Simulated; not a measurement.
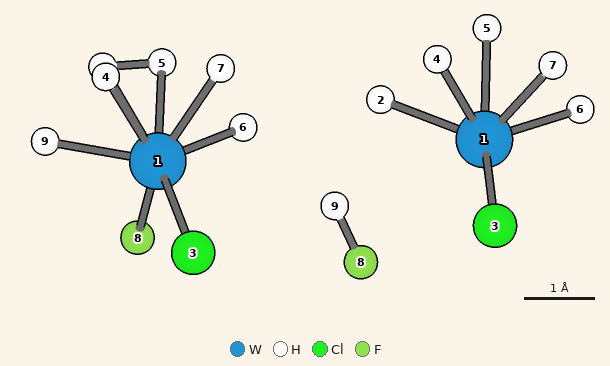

Two geometries of WH6ClF, drawn at one scale. One is the start of a relaxation, the other its converged end. The picture is a ball-and-stick view, seen from a free direction.

These are results of RKS PBE-D4/def2-SVP, not measurements. (no spin polarisation; force threshold 0.03 eV/Å; at most 50 steps)

Q: Which geometry has the lower energy?

A: The left one is the relaxed one. The run was meant to prepare an end point of a later path (reaction) calculation, from a guessed geometry; whether the relaxed structure still is that end point isn't judged here. After 27 accepted moves (31 points after the start) the energy has fallen by 1.584 eV. Largest force component: 0.45 eV/Å at the start, 0.017 eV/Å at the end. The line search rejected the trial steps at points 17, 18, 27, 30 of the run, counted from 0. H9 moves most after the best rigid fit: 1.46 Å. By element the largest moves are H 1.46 Å, F 1.25 Å, W 0.45 Å, Cl 0.40 Å. Some distances before and after: F8–H9 0.939 → 2.267 Å, W1–F8 3.035 → 1.941 Å, W1–H9 2.760 → 1.695 Å, H2–H5 1.857 → 0.885 Å. New bonds form, among them: W1–F8 (3.03 → 1.94 Å), W1–H9 (2.76 → 1.70 Å). Bonds break, among them: F8–H9 (0.94 → 2.27 Å). Bond angles that change, for instance: H2–W1–H6 116.3° → 76.3°, H2–W1–H5 66.0° → 27.2°, H2–W1–H7 118.3° → 80.0°.

Run time: the PBE-D4/def2-SVP relaxation behind this (9 atoms in its input) took 58 s (wall time) on 2 threads of AMD EPYC 7R32 (Zen 2), with a peak memory of 0.15 GiB. The command was `dft run input.yaml --threads 2 --pin off --max-ram 3072MiB --backend cpu --events-out ev --progress --plain --runs-dir out`. The host was shared, so the time is rough. The program was a development build.
